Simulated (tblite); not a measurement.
# [GeF5]− (SMILES [F][Ge-]([F])([F])([F])[F]) at GFN2-xTB

We compute a geometry optimisation of [GeF5]−. Input form: an ASE script.

The calculation is run with tblite 0.8.0.

6 further runs of the same task are left out: 2 that didn't finish, 4 set aside as unsound or not needed.

### 1 Starting point

The species is [GeF5]− (6 atoms), meant as a singlet with charge -1. SMILES: `[F][Ge-]([F])([F])([F])[F]`. Geometry: a GFN2-xTB relaxation, a rough one for these elements and not checked as a minimum. The run starts from this shape.

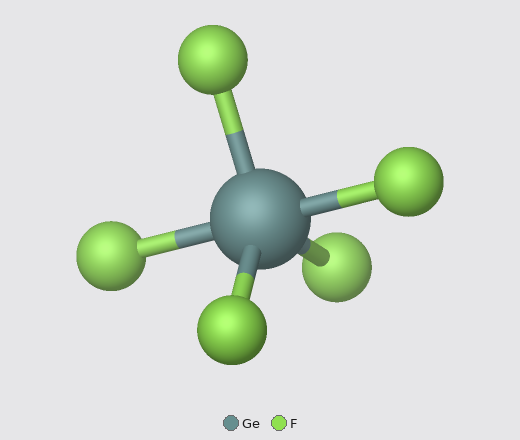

Viewed from a chosen angle; germanium teal, fluorine green.

### 2 A geometry optimisation at GFN2-xTB

File script.py:

```python
import json
import numpy as np
from ase import Atom, Atoms
from tblite.ase import TBLite
from ase.units import kJ, mol as mol_
from ase.units import Debye
from ase.optimize import FIRE

atoms = Atoms([
    Atom("Ge", (0.000290, 0.001700, 0.000360)),
    Atom("F", (-0.015440, 0.001550, 1.766980)),
    Atom("F", (0.020500, 0.014740, -1.766810)),
    Atom("F", (1.758050, -0.003850, 0.017330)),
    Atom("F", (-0.899730, 1.513150, -0.004430)),
    Atom("F", (-0.863680, -1.527290, -0.013420)),
])
start = atoms.get_positions()

atoms.calc = TBLite(method="GFN2-xTB", charge=-1, multiplicity=1, verbosity=0)
opt = FIRE(atoms, trajectory="opt.traj", logfile="-")
done = opt.run(fmax=0.05, steps=200)
print("converged:", done, "after", opt.nsteps, "steps")
print(f"Energy: {atoms.get_potential_energy() / (kJ / mol_):.6f} kJ/mol")
print(f"Dipole: {np.linalg.norm(atoms.get_dipole_moment()) / Debye:.4f} D")
print("Charges:", np.round(atoms.get_charges(), 4))
print("Final positions (angstrom):")
for a in atoms:
    print(f"{a.symbol:<2} {a.x:12.6f} {a.y:12.6f} {a.z:12.6f}")
print(f"largest displacement {np.linalg.norm(atoms.positions - start, axis=1).max():.4f} angstrom")
json.dump(dict(energy=atoms.get_potential_energy(), forces=atoms.get_forces().tolist(), dipole=atoms.get_dipole_moment().tolist(), charges=atoms.get_charges().tolist(),
               symbols=atoms.get_chemical_symbols(), start=start.tolist(), final=atoms.positions.tolist(), success=bool(done)), open("results.json", "w"))
```

Run with:

```
python script.py
```

Standard output:

```text
Step     Time          Energy          fmax
FIRE:    0 hh:mm:ss     -709.188336        0.010760
converged: True after 0 steps
Energy: -68426.272694 kJ/mol
Dipole: 0.0119 D
Charges: [ 0.5726 -0.3296 -0.3299 -0.3044 -0.3046 -0.3041]
Final positions (angstrom):
Ge     0.000290     0.001700     0.000360
F     -0.015440     0.001550     1.766980
F      0.020500     0.014740    -1.766810
F      1.758050    -0.003850     0.017330
F     -0.899730     1.513150    -0.004430
F     -0.863680    -1.527290    -0.013420
largest displacement 0.0000 angstrom
```

It took 0.77 s on 1 thread of Intel Xeon Platinum 8488C (Sapphire Rapids), shared host.

### 3 What came out

Level: GFN2-xTB.

| quantity | value |
| --- | --- |
| total energy at the end | -26.06219 Eh |

What this shows: At the final geometry: Bond lengths: Ge1–F2 1.767 Å, Ge1–F3 1.767 Å, Ge1–F4 1.758 Å, Ge1–F5 1.759 Å, Ge1–F6 1.756 Å. Angles: F2–Ge1–F3 179.6°, F2–Ge1–F4 90.0°, F2–Ge1–F5 89.9°, F2–Ge1–F6 90.2°, F3–Ge1–F4 89.9°, F3–Ge1–F5 89.8°, F3–Ge1–F6 90.2°, F4–Ge1–F5 121.0°, F4–Ge1–F6 119.3°, F5–Ge1–F6 119.8°.
